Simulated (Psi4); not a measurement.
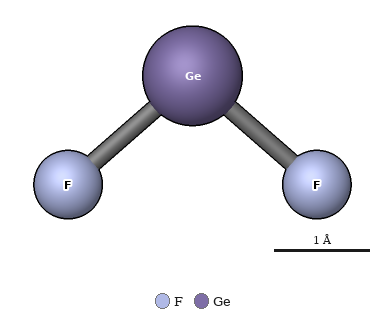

The structure as given in the input (ball-and-stick view, seen at a tilt). Sticks mark near contacts. Bond lengths as drawn: F–Ge 1.74 Å.

**Run report: GeF2, single-point calculation**

System: GeF2.
Method: MP2/def2-TZVP, RHF (Psi4 1.11).

The geometry comes from this level: PBE0-D4/def2-TZVP.

The input (input.in):
```
memory 1600 mb

molecule {
  0 1
  F     -0.675900    -1.101800    -0.497500
  Ge     0.637500    -0.295200     0.320200
  F      0.027600     1.332100     0.164100
  symmetry c1
}

set globals {
  basis def2-TZVP
  scf_type df
  num_frozen_docc 11
  orbital_optimizer_package ooo
}

E, wfn = energy('mp2', return_wfn=True)
print_variables()
```

Run as:
```bash
psi4 input.in input.out -n 1
```

Log:
```
Psi4 1.11 release

   => Loading Basis Set <=

    Name: DEF2-TZVP
    Role: ORBITAL
    Keyword: BASIS

         ---------------------------------------------------------
                                   SCF
                              RHF Reference
                        1 Threads,   1525 MiB Core
         ---------------------------------------------------------

  ==> Geometry <==

    Molecular point group: c1
    Full point group: Cs

    Geometry (in Angstrom), charge = 0, multiplicity = 1:

       Center              X                  Y                   Z               Mass
    ------------   -----------------  -----------------  -----------------  -----------------
         F           -1.179438767877    -0.950421019536     0.000000000000    18.998403162730
         GE           0.365695937142    -0.139979687084    -0.000000000000    73.921177761000
         F           -0.243453153324     1.495070127320     0.000000000000    18.998403162730

  Running in c1 symmetry.

  Rotational constants: A =      0.50496  B =      0.25883  C =      0.17112 [cm^-1]
  Rotational constants: A =  15138.21072  B =   7759.39511  C =   5129.94062 [MHz]
  Nuclear repulsion =  191.062717603408345

  Charge       = 0
  Multiplicity = 1
  Electrons    = 50
  Nalpha       = 25
  Nbeta        = 25

  ==> Algorithm <==

  SCF Algorithm Type is DF.
  DIIS enabled.
  MOM disabled.
  Fractional occupation disabled.
  Guess Type is SAD.
  Energy threshold   = 1.00e-08
  Density threshold  = 1.00e-08
  Integral threshold = 1.00e-12

  ==> Primary Basis <==

  Basis Set: DEF2-TZVP
    Blend: DEF2-TZVP
    Number of shells: 38
    Number of basis functions: 110
    Number of Cartesian functions: 127
    Spherical Harmonics?: true
    Max angular momentum: 3

   => Loading Basis Set <=

    Name: (DEF2-TZVP AUX)
    Role: JKFIT
    Keyword: DF_BASIS_SCF

  ==> Integral Setup <==

  DFHelper Memory: AOs need 0.041 GiB; user supplied 1.118 GiB.
  SCF_SUBTYPE=INCORE selected. In-core MEM_DF algorithm will be used.
  Using in-core AOs.

  ==> MemDFJK: Density-Fitted J/K Matrices <==

    J tasked:                   Yes
    K tasked:                   Yes
    wK tasked:                   No
    Memory [MiB]:              1144
    Algorithm:                 Core
    Schwarz Cutoff:           1E-12
    Mask sparsity (%):       2.1322
    Fitting Condition:        1E-10

   => Auxiliary Basis Set <=

  Basis Set: (DEF2-TZVP AUX)
    Blend: DEF2-UNIVERSAL-JKFIT
    Number of shells: 110
    Number of basis functions: 420
    Number of Cartesian functions: 557
    Spherical Harmonics?: true
    Max angular momentum: 5

  Minimum eigenvalue in the overlap matrix is 7.8201478675E-03.
  Reciprocal condition number of the overlap matrix is 1.9068916552E-03.
    Using symmetric orthogonalization.

  ==> Pre-Iterations <==

  SCF Guess: Superposition of Atomic Densities via on-the-fly atomic UHF (no occupation information).

   -------------------------
    Irrep   Nso     Nmo
   -------------------------
     A        110     110
   -------------------------
    Total     110     110
   -------------------------

  ==> Iterations <==

                           Total Energy        Delta E     RMS |[F,P]|

   @DF-RHF iter SAD: -2269.57748061736402   -2.26958e+03   0.00000e+00
   @DF-RHF iter   1: -2273.47353667356356   -2.27347e+03   2.32728e-02 ADIIS+DIIS
   @DF-RHF iter   2: -2273.93145673144454   -4.57920e-01   1.86126e-02 EDIIS+DIIS
   @DF-RHF iter   3: -2274.41299404063784   -4.81537e-01   8.25408e-04 ADIIS+DIIS
   @DF-RHF iter   4: -2274.41506802747062   -2.07399e-03   2.36559e-04 ADIIS+DIIS
   @DF-RHF iter   5: -2274.41527379598210   -2.05769e-04   7.26450e-05 ADIIS+DIIS
   @DF-RHF iter   6: -2274.41530076691106   -2.69709e-05   1.36065e-05 DIIS
   @DF-RHF iter   7: -2274.41530213831720   -1.37141e-06   2.81479e-06 DIIS
   @DF-RHF iter   8: -2274.41530219462993   -5.63127e-08   1.23515e-06 DIIS
   @DF-RHF iter   9: -2274.41530221100084   -1.63709e-08   3.00462e-07 DIIS
   @DF-RHF iter  10: -2274.41530221188759   -8.86757e-10   9.19805e-08 DIIS
   @DF-RHF iter  11: -2274.41530221196808   -8.04903e-11   5.02501e-08 DIIS
   @DF-RHF iter  12: -2274.41530221198354   -1.54614e-11   5.80410e-09 Converged
  Energy and wave function converged.

  ==> Post-Iterations <==

    Orbital Energies [Eh]
    ---------------------

    Doubly Occupied:

       1A   -405.302780     2A    -52.205953     3A    -46.293721
       4A    -46.292328     5A    -46.291666     6A    -26.269401
       7A    -26.269383     8A     -7.251620     9A     -5.227362
      10A     -5.223043    11A     -5.220385    12A     -1.712700
      13A     -1.709213    14A     -1.701149    15A     -1.697252
      16A     -1.692496    17A     -1.556284    18A     -1.528668
      19A     -0.757909    20A     -0.666612    21A     -0.652834
      22A     -0.642888    23A     -0.620268    24A     -0.610747
      25A     -0.431956

    Virtual:

      26A      0.016356    27A      0.111744    28A      0.148217
      29A      0.334832    30A      0.347199    31A      0.348583
      32A      0.360485    33A      0.377993    34A      0.417516
      35A      0.437315    36A      0.515868    37A      0.542774
      38A      0.746147    39A      0.758643    40A      0.827210
      41A      0.849711    42A      0.853727    43A      0.886685
      44A      1.038133    45A      1.045556    46A      1.054998
      47A      1.100272    48A      1.175912    49A      1.175927
      50A      1.183725    51A      1.232711    52A      1.273831
      53A      1.285588    54A      1.291909    55A      1.321546
      56A      1.570020    57A      1.589820    58A      2.275204
      59A      2.307683    60A      2.328099    61A      2.382889
      62A      2.593905    63A      2.615037    64A      2.646208
      65A      2.690001    66A      2.773584    67A      2.786599
      68A      2.933745    69A      2.952772    70A      3.000068
      71A      3.041083    72A      3.138039    73A      3.735737
      74A      3.737401    75A      3.752072    76A      3.818847
      77A      3.924393    78A      3.965425    79A      4.192423
      80A      4.358371    81A      4.442827    82A      4.456299
      83A      5.369380    84A      6.014734    85A      7.397845
      86A      7.399473    87A      7.414528    88A      7.416068
      89A      7.416678    90A      7.418129    91A      7.420476
      92A      7.432154    93A      7.445123    94A      7.455810
      95A      7.457150    96A      7.468825    97A      7.503797
      98A      7.508959    99A      8.893162   100A      8.915286
     101A      8.919747   102A      8.937427   103A      9.089845
     104A      9.118907   105A      9.148391   106A      9.253643
     107A      9.453650   108A      9.515415   109A     58.637741
     110A     58.746294

    Final Occupation by Irrep:
              A
    DOCC [    25 ]
    NA   [    25 ]
    NB   [    25 ]

  @DF-RHF Final Energy: -2274.41530221199037

   => Energetics <=

    Nuclear Repulsion Energy =            191.0627176034083448
    One-Electron Energy =               -3555.2988098621831341
    Two-Electron Energy =                1089.8207900467846230
    Total Energy =                      -2274.4153022119903653

Computation Completed

Properties will be evaluated at   0.000000,   0.000000,   0.000000 [a0]

Properties computed using the SCF density matrix

 Multipole Moments:

 ------------------------------------------------------------------------------------
     Multipole            Electronic (a.u.)      Nuclear  (a.u.)        Total (a.u.)
 ------------------------------------------------------------------------------------

 L = 1.  Multiply by 2.5417464519 to convert [e a0] to [Debye]
 Dipole X            :          3.0788054           -2.0857990            0.9930063
 Dipole Y            :         -1.1785973            0.7983941           -0.3802032
 Dipole Z            :          0.0000000            0.0000000            0.0000000
 Magnitude           :                                                    1.0633043

 ------------------------------------------------------------------------------------

	total time  =          1 seconds =       0.02 minutes

  //>>>>>>>>>>>>>>>>>>>>>>>>>>>>>>>>>>>//
  //               DFMP2               //
  //<<<<<<<<<<<<<<<<<<<<<<<<<<<<<<<<<<<//

   => Loading Basis Set <=

    Name: (DEF2-TZVP AUX)
    Role: RIFIT
    Keyword: DF_BASIS_MP2

	 --------------------------------------------------------
	                          DF-MP2
	      2nd-Order Density-Fitted Moller-Plesset Theory
	              RMP2 Wavefunction,   1 Threads

	 --------------------------------------------------------

   => Auxiliary Basis Set <=

  Basis Set: (DEF2-TZVP AUX)
    Blend: DEF2-TZVP-RI
    Number of shells: 81
    Number of basis functions: 311
    Number of Cartesian functions: 406
    Spherical Harmonics?: true
    Max angular momentum: 5

	 --------------------------------------------------------
	                 NBF =   110, NAUX =   311
	 --------------------------------------------------------
	   CLASS    FOCC     OCC    AOCC    AVIR     VIR    FVIR
	   PAIRS      11      25      14      85      85       0
	 --------------------------------------------------------

	-----------------------------------------------------------
	 ==================> DF-MP2 Energies <====================
	-----------------------------------------------------------
	 Reference Energy          =   -2274.4153022119903653 [Eh]
	 Singles Energy            =      -0.0000000000000000 [Eh]
	 Same-Spin Energy          =      -0.2030769930156223 [Eh]
	 Opposite-Spin Energy      =      -0.5251684426123138 [Eh]
	 Correlation Energy        =      -0.7282454356279361 [Eh]
	 Total Energy              =   -2275.1435476476181066 [Eh]
	-----------------------------------------------------------
	 ================> DF-SCS-MP2 Energies <==================
	-----------------------------------------------------------
	 SCS Same-Spin Scale       =       0.3333333333333333 [-]
	 SCS Opposite-Spin Scale   =       1.2000000000000000 [-]
	 SCS Same-Spin Energy      =      -0.0676923310052074 [Eh]
	 SCS Opposite-Spin Energy  =      -0.6302021311347765 [Eh]
	 SCS Correlation Energy    =      -0.6978944621399840 [Eh]
	 SCS Total Energy          =   -2275.1131966741304495 [Eh]
	-----------------------------------------------------------

	total time  =          0 seconds =       0.00 minutes

  Variable Map:
  ----------------------------------------------------------------------------
  "CURRENT CORRELATION ENERGY"           =>      -0.728245435628
  "CURRENT ENERGY"                       =>   -2275.143547647618
  "CURRENT REFERENCE ENERGY"             =>   -2274.415302211990
  "CUSTOM SCS-MP2 CORRELATION ENERGY"    =>      -0.697894462140
  "CUSTOM SCS-MP2 TOTAL ENERGY"          =>   -2275.113196674130
  "HF KINETIC ENERGY"                    =>    2274.212408160362
  "HF POTENTIAL ENERGY"                  =>   -4548.627710372351
  "HF TOTAL ENERGY"                      =>   -2274.415302211990
  "HF VIRIAL RATIO"                      =>       2.000089215084
  "MP2 CORRELATION ENERGY"               =>      -0.728245435628
  "MP2 DOUBLES ENERGY"                   =>      -0.728245435628
  "MP2 OPPOSITE-SPIN CORRELATION ENERGY" =>      -0.525168442612
  "MP2 SAME-SPIN CORRELATION ENERGY"     =>      -0.203076993016
  "MP2 SINGLES ENERGY"                   =>      -0.000000000000
  "MP2 TOTAL ENERGY"                     =>   -2275.143547647618
  "NUCLEAR REPULSION ENERGY"             =>     191.062717603408
  "ONE-ELECTRON ENERGY"                  =>   -3555.298809862183
  "SCF ITERATION ENERGY"                 =>   -2274.415302211990
  "SCF ITERATIONS"                       =>      12.000000000000
  "SCF TOTAL ENERGY"                     =>   -2274.415302211990
  "SCS-MP2 CORRELATION ENERGY"           =>      -0.697894462140
  "SCS-MP2 TOTAL ENERGY"                 =>   -2275.113196674130
  "TWO-ELECTRON ENERGY"                  =>    1089.820790046785

  Array Variable Map:
  ----------------------------------------------------------------------------
  "CURRENT DIPOLE"                       =>       0.993006344497 ... 0.000000000000 1 by 3
  "SCF DIPOLE"                           =>       0.993006344497 ... 0.000000000000 1 by 3
  "SCF TOTAL ENERGIES"                   =>   -2274.415302211990 ... -2274.415302211990 1 by 1

    Psi4 run time: 0:00:01.69
```

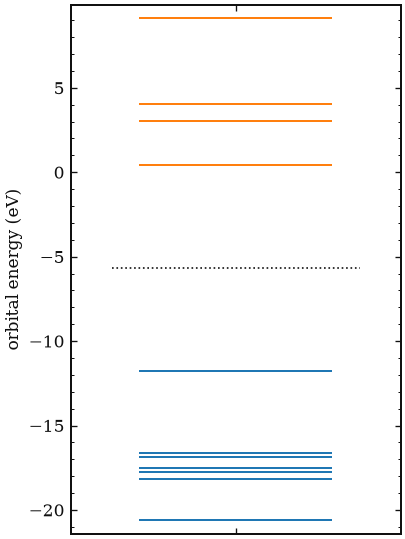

Orbital energies near the frontier (SCF reference); the dotted line parts filled from empty levels, and levels within 0.02 eV of each other stand side by side. Highest filled −11.75 eV, lowest empty 0.45 eV, 12.20 eV apart.

Key numbers:

```csv
quantity,value
outcome,converged
total energy,−2275.143548 hartree
SCF energy,−2274.415302 hartree
MP2 energy,−2275.143548 hartree
correlation energy,−0.728245 hartree
basis functions,110
HOMO of the SCF reference,−11.75 eV
LUMO of the SCF reference,0.45 eV
hardware,"1 thread of AMD EPYC (Zen 3), 24 GiB of memory available, shared host"
wall time,2.8 s
peak memory,0.26 GiB
```
